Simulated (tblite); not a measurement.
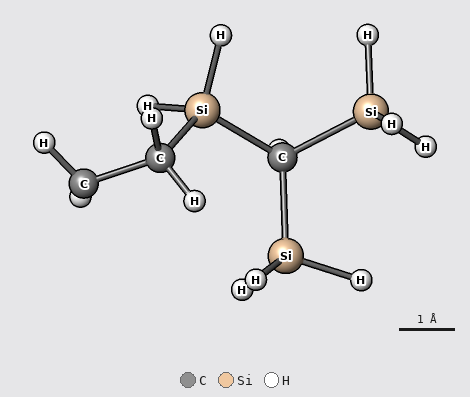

**Figure 1.** The structure as given in the input (ball-and-stick view, seen at a tilt).

## Run report: C₃H₁₃Si₃, geometry relaxation

System: C₃H₁₃Si₃, multiplicity 2.
Method: GFN2-xTB geometry optimisation, gas phase (tblite 0.8.0).

It belongs to a series of runs on one base structure; here: H removed from sp3 C.

## The input
```
{"job": {"kind": "relax", "xc": "GFN2-xTB", "basis": "xTB"}, "charge": 0, "multiplicity": 2}
C      3.036700     0.082100    -0.302900
C      1.849800    -0.105400     0.643200
Si     0.498900    -1.059000    -0.163800
C     -1.065700    -0.087600    -0.434200
Si    -2.442100    -0.588800     0.765300
Si    -0.853300     1.739200    -0.513000
H      3.766100    -0.719600    -0.137300
H      2.680700     0.144600    -1.345700
H      1.496900     0.829600     1.079400
H      2.270400    -0.711700     1.500100
H      0.237600    -2.290100     0.614400
H      0.978600    -1.457300    -1.504200
H     -1.462400    -0.398300    -1.421200
H     -2.646200    -2.031500     0.713200
H     -2.219800    -0.098100     2.114500
H     -3.659600     0.067100     0.231300
H     -0.495400     2.059900    -1.907900
H      0.194000     2.274600     0.335200
H     -2.175200     2.359700    -0.274000
```

The first line tells a small driver script what to run in tblite; the rest is the geometry in Å.

Run as:
```bash
OMP_NUM_THREADS=1 python <driver script> task.json out
```

## What the program printed
```
step      E/eV     max force
  0    -492.68761    3.189
  1    -492.93901    1.277
  2    -493.01624    0.608
  3    -493.06260    0.678
  4    -493.12845    0.754
  5    -493.17684    0.455
  6    -493.19694    0.332
  7    -493.21314    0.338
  8    -493.23247    0.469
  9    -493.24971    0.419
 10    -493.26312    0.235
 11    -493.27163    0.211
 12    -493.27845    0.208
 13    -493.28471    0.204
 14    -493.29037    0.198
 15    -493.29556    0.184
 16    -493.30056    0.189
 17    -493.30571    0.184
 18    -493.31147    0.181
 19    -493.31760    0.213
 20    -493.32305    0.211
 21    -493.32725    0.129
 22    -493.33004    0.172
 23    -493.33232    0.202
 24    -493.33452    0.138
 25    -493.33879    0.131
 26    -493.34145    0.123
 27    -493.34426    0.118
 28    -493.34624    0.112
 29    -493.34845    0.122
 30    -493.35061    0.103
 31    -493.35229    0.080
 32    -493.35339    0.082
 33    -493.35443    0.110
 34    -493.35582    0.125
 35    -493.35890    0.102
 36    -493.36078    0.102
 37    -493.36289    0.119
 38    -493.36482    0.130
 39    -493.36745    0.124
 40    -493.37102    0.160
 41    -493.37437    0.185
 42    -493.37732    0.286
 43    -493.38050    0.216
 44    -493.38405    0.136
 45    -493.38560    0.120
 46    -493.38732    0.107
 47    -493.38926    0.109
 48    -493.39069    0.118
 49    -493.39247    0.134
 50    -493.39403    0.100
 51    -493.39533    0.084
 52    -493.39645    0.079
 53    -493.39774    0.113
 54    -493.39941    0.115
 55    -493.40141    0.099
 56    -493.40342    0.118
 57    -493.40542    0.157
 58    -493.40781    0.174
 59    -493.41051    0.112
 60    -493.41246    0.099
 61    -493.41463    0.118
 62    -493.41672    0.148
 63    -493.41895    0.146
 64    -493.42089    0.096
 65    -493.42230    0.101
 66    -493.42369    0.124
 67    -493.42537    0.127
 68    -493.42741    0.092
 69    -493.42851    0.082
 70    -493.42971    0.101
 71    -493.43066    0.096
 72    -493.43164    0.063
 73    -493.43251    0.062
 74    -493.43335    0.051
 75    -493.43413    0.061
 76    -493.43477    0.061
 77    -493.43520    0.041
 78    -493.43547    0.033
 79    -493.43570    0.040
 80    -493.43600    0.038
 81    -493.43644    0.056
 82    -493.43694    0.062
 83    -493.43733    0.055
 84    -493.43776    0.050
 85    -493.43809    0.042
 86    -493.43840    0.049
 87    -493.43880    0.062
 88    -493.43928    0.076
 89    -493.43982    0.064
 90    -493.44030    0.051
 91    -493.44063    0.049
 92    -493.44093    0.048
 93    -493.44137    0.055
 94    -493.44210    0.062
 95    -493.44301    0.067
 96    -493.44370    0.047
 97    -493.44410    0.055
 98    -493.44441    0.051
 99    -493.44488    0.048
100    -493.44568    0.058
101    -493.44653    0.056
102    -493.44712    0.047
103    -493.44751    0.041
104    -493.44789    0.043
105    -493.44837    0.052
106    -493.44908    0.065
107    -493.45010    0.077
108    -493.45134    0.090
109    -493.45260    0.072
110    -493.45360    0.064
111    -493.45437    0.069
112    -493.45524    0.066
113    -493.45701    0.101
114    -493.45768    0.172
115    -493.46041    0.126
116    -493.46156    0.070
117    -493.46291    0.066
118    -493.46342    0.062
119    -493.46457    0.084
120    -493.46599    0.104
121    -493.46740    0.108
122    -493.46916    0.104
123    -493.47080    0.067
124    -493.47171    0.084
125    -493.47208    0.076
126    -493.47260    0.061
127    -493.47315    0.048
128    -493.47419    0.070
129    -493.47541    0.088
130    -493.47622    0.064
131    -493.47652    0.059
132    -493.47681    0.030
133    -493.47697    0.033
134    -493.47723    0.047
135    -493.47751    0.045
136    -493.47786    0.036
137    -493.47813    0.033
138    -493.47839    0.037
139    -493.47873    0.057
140    -493.47916    0.059
141    -493.47957    0.046
142    -493.47986    0.034
143    -493.48007    0.039
144    -493.48034    0.047
145    -493.48076    0.053
146    -493.48132    0.053
147    -493.48186    0.058
148    -493.48236    0.054
149    -493.48282    0.048
150    -493.48348    0.045
151    -493.48410    0.060
152    -493.48472    0.063
153    -493.48556    0.053
154    -493.48662    0.069
155    -493.48791    0.104
156    -493.48889    0.096
157    -493.49006    0.044
158    -493.49059    0.041
159    -493.49107    0.062
160    -493.49158    0.057
161    -493.49245    0.064
162    -493.49349    0.078
163    -493.49491    0.087
164    -493.49625    0.091
165    -493.49741    0.078
166    -493.49778    0.104
167    -493.49905    0.084
168    -493.50004    0.058
169    -493.50212    0.101
170    -493.50355    0.116
171    -493.50544    0.118
172    -493.50794    0.126
173    -493.50960    0.100
174    -493.51100    0.124
175    -493.51255    0.091
176    -493.51368    0.132
177    -493.51467    0.080
178    -493.51581    0.072
179    -493.51632    0.070
180    -493.51682    0.049
181    -493.51731    0.039
182    -493.51768    0.044
183    -493.51828    0.042
184    -493.51873    0.044
185    -493.51902    0.032
186    -493.51921    0.041
187    -493.51944    0.056
188    -493.51968    0.062
189    -493.51988    0.036
190    -493.52003    0.041
191    -493.52018    0.035
192    -493.52038    0.027
193    -493.52055    0.034
194    -493.52073    0.030
195    -493.52088    0.035
196    -493.52102    0.033
197    -493.52119    0.041
198    -493.52140    0.045
199    -493.52167    0.048
200    -493.52203    0.043
201    -493.52238    0.053
202    -493.52281    0.042
203    -493.52314    0.035
204    -493.52353    0.048
205    -493.52380    0.050
206    -493.52420    0.070
207    -493.52433    0.101
208    -493.52464    0.045
209    -493.52479    0.038
210    -493.52495    0.021
211    -493.52505    0.043
212    -493.52515    0.033
213    -493.52526    0.031
214    -493.52533    0.024
215    -493.52541    0.021
216    -493.52550    0.032
217    -493.52561    0.036
218    -493.52573    0.041
219    -493.52590    0.036
220    -493.52612    0.035
221    -493.52637    0.039
222    -493.52648    0.030
223    -493.52652    0.058
224    -493.52661    0.037
225    -493.52669    0.013
226    -493.52675    0.015
227    -493.52687    0.021
228    -493.52694    0.022
229    -493.52706    0.021
230    -493.52717    0.024
231    -493.52729    0.027
232    -493.52739    0.019
233    -493.52748    0.018
234    -493.52756    0.015
235    -493.52765    0.018
236    -493.52773    0.025
237    -493.52784    0.029
238    -493.52793    0.025
239    -493.52800    0.023
240    -493.52805    0.016
241    -493.52811    0.017
242    -493.52817    0.017
243    -493.52822    0.015
244    -493.52826    0.015
245    -493.52828    0.011
246    -493.52830    0.008
```

## Trajectory as extended XYZ (Å, eV, eV/Å), 6 of the 247 frames kept, from step=0 to step=246
```
19
Properties=species:S:1:pos:R:3:forces:R:3 step=0 energy=-492.68761
C     3.0367    0.0821   -0.3029   -1.7340  -1.3920   0.0480
C     1.8498   -0.1054    0.6432    2.9110   0.2370   1.2810
Si    0.4989   -1.0590   -0.1638   -0.5090  -1.4150  -0.8670
C    -1.0657   -0.0876   -0.4342   -0.8380  -1.0100  -0.2270
Si   -2.4421   -0.5888    0.7653   -0.5800   0.2220  -0.2740
Si   -0.8533    1.7392   -0.5130   -0.3340   1.4110  -0.8060
H     3.7661   -0.7196   -0.1373    0.0260   0.7140  -0.2830
H     2.6807    0.1446   -1.3457    0.7700   0.5330   0.5530
H     1.4969    0.8296    1.0794    0.0920  -0.0430  -0.1640
H     2.2704   -0.7117    1.5001   -0.5680   0.7040  -0.5180
H     0.2376   -2.2901    0.6144    0.0650   0.0810  -0.0670
H     0.9786   -1.4573   -1.5042   -0.0450  -0.1490   0.0670
H    -1.4624   -0.3983   -1.4212    0.2030   0.0940   0.3590
H    -2.6462   -2.0315    0.7132    0.0170  -0.1000   0.0910
H    -2.2198   -0.0981    2.1145    0.1010  -0.0240   0.1900
H    -3.6596    0.0671    0.2313    0.1040  -0.1670   0.1880
H    -0.4954    2.0599   -1.9079    0.0560   0.0770   0.1080
H     0.1940    2.2746    0.3352   -0.0310   0.1770   0.2330
H    -2.1752    2.3597   -0.2740    0.2950   0.0510   0.0870
19
Properties=species:S:1:pos:R:3:forces:R:3 step=49 energy=-493.39247
C     3.0397   -0.0370   -0.2334   -0.0220  -0.0030   0.0540
C     1.9049   -0.2061    0.6629    0.0350   0.0130   0.0220
Si    0.4701   -1.1343   -0.2651   -0.0940  -0.0760  -0.0570
C    -1.1460   -0.1334   -0.4701    0.0110  -0.0460   0.0300
Si   -2.4352   -0.5381    0.8746    0.0070   0.0180  -0.0240
Si   -0.9257    1.7479   -0.6866   -0.0200  -0.0490   0.0010
H     3.6446   -0.8876   -0.4848    0.0390   0.0520   0.0110
H     3.1176    0.8407   -0.8420    0.0210   0.0260  -0.0720
H     1.5444    0.7528    1.0279   -0.0250   0.0260  -0.0230
H     2.1812   -0.8140    1.5237   -0.0260  -0.0710   0.0080
H     0.2178   -2.3834    0.4788   -0.0080   0.0360  -0.0590
H     0.9447   -1.5011   -1.6103    0.0110   0.0040   0.0430
H    -1.5765   -0.4983   -1.4093   -0.0060   0.0290   0.0450
H    -2.6779   -1.9843    0.9176    0.0280   0.0180   0.0140
H    -1.9623   -0.0735    2.1806   -0.0130  -0.0150  -0.0010
H    -3.7073    0.1163    0.5505    0.0110   0.0110   0.0220
H    -0.1414    2.0389   -1.8882    0.0500  -0.0090  -0.0010
H    -0.2677    2.3103    0.4946    0.0040   0.0400   0.0000
H    -2.2348    2.3934   -0.8288   -0.0020  -0.0070  -0.0110
19
Properties=species:S:1:pos:R:3:forces:R:3 step=98 energy=-493.44441
C     2.9176    0.0886   -0.0947   -0.0030  -0.0170   0.0210
C     1.7534   -0.3236    0.6749    0.0150  -0.0010  -0.0090
Si    0.4310   -1.2005   -0.4558    0.0080  -0.0250   0.0040
C    -1.1709   -0.1719   -0.5015   -0.0100  -0.0160   0.0000
Si   -2.2732   -0.4611    1.0250    0.0100   0.0180  -0.0110
Si   -0.8692    1.6863   -0.8064    0.0020   0.0010   0.0150
H     3.7131   -0.6064   -0.2884   -0.0290   0.0100   0.0100
H     2.8862    0.9851   -0.6835   -0.0090   0.0160   0.0120
H     1.2571    0.5348    1.1277    0.0260   0.0000   0.0170
H     2.0328   -1.0224    1.4625    0.0050   0.0010  -0.0090
H     0.1652   -2.5475    0.0721    0.0100  -0.0120  -0.0170
H     0.9840   -1.3436   -1.8098   -0.0150   0.0010   0.0010
H    -1.7326   -0.5464   -1.3618   -0.0080   0.0140  -0.0060
H    -2.5709   -1.8895    1.1724    0.0200   0.0090   0.0030
H    -1.5813    0.0280    2.2190   -0.0020  -0.0240   0.0420
H    -3.5416    0.2603    0.8889   -0.0080   0.0070  -0.0190
H     0.1994    1.8842   -1.7897   -0.0130   0.0020   0.0030
H    -0.5137    2.3486    0.4537    0.0260   0.0080  -0.0430
H    -2.0963    2.3062   -1.3119   -0.0250   0.0080  -0.0140
19
Properties=species:S:1:pos:R:3:forces:R:3 step=148 energy=-493.48236
C     2.7447    0.2475    0.1697   -0.0080   0.0470  -0.0130
C     1.6953   -0.5494    0.7824   -0.0100   0.0010   0.0040
Si    0.4451   -1.2276   -0.5441   -0.0460   0.0130  -0.0260
C    -1.1441   -0.1785   -0.5354   -0.0220   0.0060   0.0100
Si   -2.1415   -0.3453    1.0802   -0.0070   0.0200   0.0250
Si   -0.8488    1.6383   -1.0316   -0.0370  -0.0290   0.0270
H     3.6241   -0.2277   -0.2190    0.0110  -0.0060  -0.0220
H     2.5630    1.2678   -0.1098   -0.0100  -0.0060   0.0180
H     1.1110    0.0395    1.4896    0.0160  -0.0040   0.0190
H     2.1140   -1.4091    1.3013    0.0150  -0.0170   0.0370
H     0.1160   -2.6277   -0.2313    0.0050  -0.0040   0.0010
H     1.0911   -1.1827   -1.8613   -0.0070  -0.0300  -0.0180
H    -1.7807   -0.6044   -1.3171    0.0130   0.0000  -0.0160
H    -2.4788   -1.7519    1.3237    0.0220  -0.0060  -0.0110
H    -1.3886    0.1624    2.2326   -0.0060   0.0000  -0.0410
H    -3.3931    0.4111    0.9698    0.0080   0.0040  -0.0010
H    -0.2090    1.6980   -2.3470    0.0330  -0.0070  -0.0380
H     0.0019    2.3003   -0.0443    0.0020   0.0350   0.0270
H    -2.1314    2.3487   -1.1159    0.0270  -0.0190   0.0160
19
Properties=species:S:1:pos:R:3:forces:R:3 step=197 energy=-493.52119
C     2.3771    0.4384    0.2694   -0.0110   0.0200  -0.0140
C     1.7434   -0.7865    0.7267    0.0140  -0.0020   0.0150
Si    0.4015   -1.3443   -0.5560    0.0040   0.0050   0.0010
C    -1.0916   -0.1668   -0.5369    0.0020   0.0000   0.0030
Si   -2.0330   -0.2102    1.1180   -0.0130   0.0120  -0.0060
Si   -0.7116    1.6149   -1.1015    0.0060   0.0010  -0.0060
H     3.1532    0.4009   -0.4711   -0.0080   0.0010   0.0130
H     1.9752    1.3981    0.5284    0.0180  -0.0190   0.0080
H     1.2503   -0.6522    1.6896    0.0300  -0.0140  -0.0250
H     2.4632   -1.6021    0.8083   -0.0300   0.0240   0.0010
H    -0.0265   -2.7091   -0.2074   -0.0150  -0.0180  -0.0020
H     1.0267   -1.3892   -1.8844    0.0080   0.0070   0.0000
H    -1.7781   -0.5772   -1.2842    0.0080   0.0070  -0.0020
H    -2.2835   -1.6042    1.4988   -0.0170  -0.0060   0.0170
H    -1.2542    0.4394    2.1755    0.0000  -0.0040  -0.0040
H    -3.3198    0.4818    0.9884    0.0170  -0.0040   0.0000
H     0.2709    1.6079   -2.1893   -0.0150   0.0050   0.0080
H    -0.2223    2.4344    0.0082    0.0050   0.0000   0.0000
H    -1.9507    2.2351   -1.5879   -0.0010  -0.0160  -0.0080
19
Properties=species:S:1:pos:R:3:forces:R:3 step=246 energy=-493.52830
C     2.1630    0.4888    0.4808    0.0030   0.0030  -0.0030
C     1.7491   -0.8865    0.6972    0.0030   0.0070  -0.0010
Si    0.3990   -1.3745   -0.6052    0.0050  -0.0030   0.0020
C    -1.0720   -0.1738   -0.5490    0.0000   0.0020  -0.0010
Si   -1.9231   -0.1134    1.1527   -0.0040  -0.0020   0.0060
Si   -0.6870    1.5689   -1.2249   -0.0050  -0.0010   0.0010
H     2.8705    0.7308   -0.2879   -0.0020   0.0000   0.0010
H     1.7002    1.2945    1.0149    0.0010  -0.0080   0.0010
H     1.3314   -1.0297    1.6923   -0.0060  -0.0040   0.0000
H     2.5763   -1.5830    0.5600   -0.0020  -0.0020  -0.0010
H    -0.0424   -2.7514   -0.3242    0.0010   0.0000   0.0010
H     1.0352   -1.3594   -1.9298    0.0040  -0.0010   0.0000
H    -1.8061   -0.6019   -1.2385   -0.0020   0.0040  -0.0040
H    -2.2745   -1.4725    1.5806   -0.0010  -0.0020   0.0020
H    -1.0366    0.4824    2.1548    0.0020   0.0040  -0.0020
H    -3.1508    0.6847    1.0759    0.0030  -0.0030  -0.0020
H     0.2757    1.4944   -2.3268    0.0000  -0.0030  -0.0010
H    -0.1828    2.4658   -0.1861   -0.0030   0.0050  -0.0010
H    -1.9350    2.1450   -1.7444    0.0020   0.0020   0.0020
```

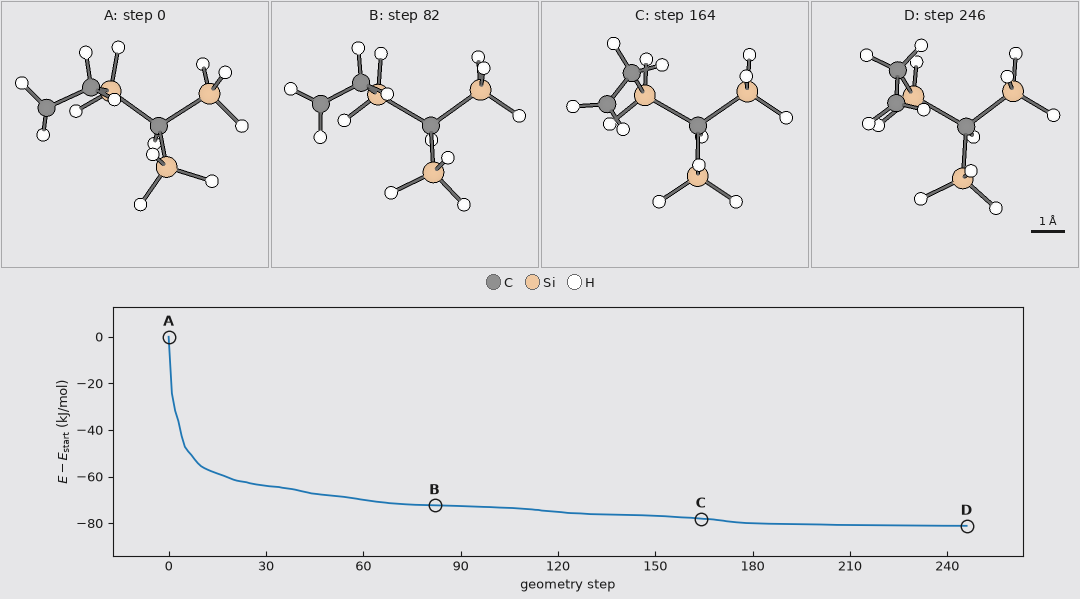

**Figure 2.** Frames of the relaxation (ball-and-stick view, seen at a tilt) above the curves, on which the letters mark them (steps are counted from 0).

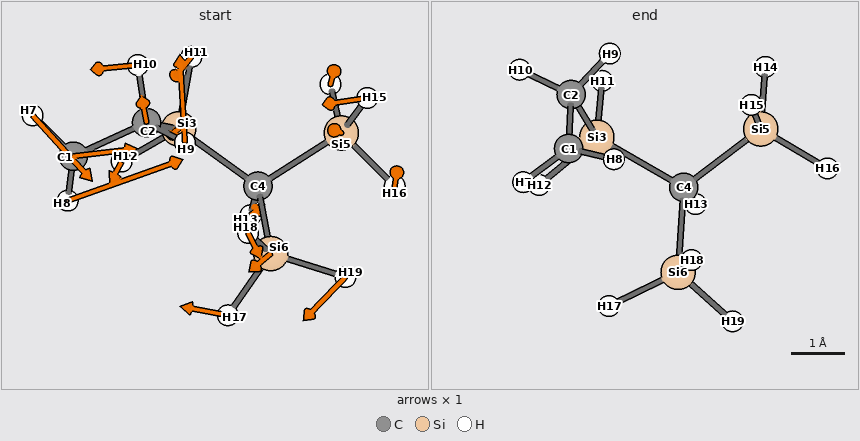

**Figure 3.** Before (left) and after (right) the relaxation, at one scale (ball-and-stick view, seen at a tilt). The orange arrows give the displacements, at true length. The energy falls by 81.1 kJ/mol in 246 geometry steps. The largest force component goes from 2.9 to 0.008 eV/Å. The largest move after the best rigid fit is that of H8, 2.87 Å. Largest moves by element: H 2.87 Å, C 1.29 Å, Si 0.74 Å. Among the contacts that change: C2–Si3 1.840 → 1.938 Å, C1–C2 1.529 → 1.452 Å, C4–Si6 1.841 → 1.908 Å, C2–H10 1.131 → 1.090 Å. Among the angles that change: C2–C1–H7 109.5° → 120.6°, C2–C1–H8 109.9° → 121.0°, C1–C2–H10 104.2° → 111.7°. (Atoms are counted from 1 in the order of the input.)

## Summary

```json
{"quantity": "outcome", "value": "converged"}
{"quantity": "total energy", "value": "−493.5283 eV"}
{"quantity": "hardware", "value": "1 CPU thread, shared host"}
{"quantity": "wall time", "value": "1.7 s"}
{"quantity": "peak memory", "value": "0.18 GiB"}
```

Hardware used: one thread of Arm Neoverse V2. The machine was shared with other jobs.
